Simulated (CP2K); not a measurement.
# Core excitations of p-benzoquinone at the C K edge

P-benzoquinone (C₆H₄O₂) as a free molecule: its C 1s excitations, computed by linear-response time-dependent DFT in CP2K (PBE with 45 % exact exchange, aug-cc-pVDZ basis) at a relaxed geometry; the core level is corrected by the GW2X method. Each line is drawn as a Gaussian of 0.6 eV full width. Dashed lines mark the ionisation thresholds.

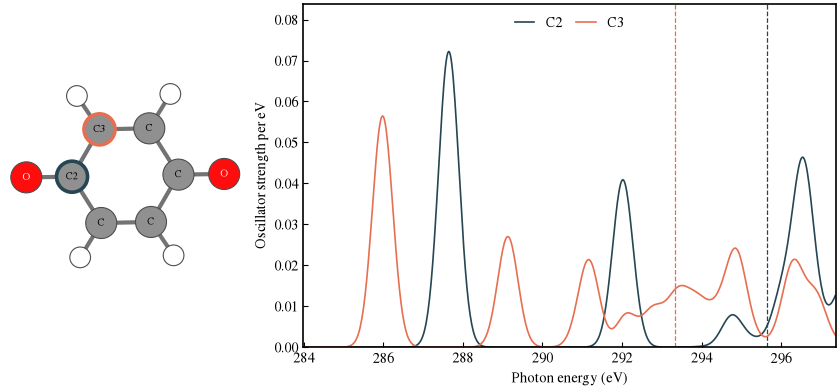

The first maxima lie at 286.0 eV for C3 (bonded to two C and H) and 287.6 eV for C2 (bonded to two C and O). The level of C2 is the deepest: its ionisation energy, 295.6 eV, exceeds that of C3 by 2.3 eV. C2 and C3 stand for several atoms each with the same bonds; the curves are for one atom. C 1s lines computed in this way lie anywhere from about right to 2.5 eV too high, depending on the molecule; vibrations are left out. Above the threshold the continuum is cut into single lines by the finite basis, so their positions mean little.

Measured cost: 26 s on 4 threads of Arm Neoverse V1, shared host (CP2K, core-level spectrum, PBEh(45%), all-electron, C6H4O2, 12 atoms, basis aug-cc-pVDZ).
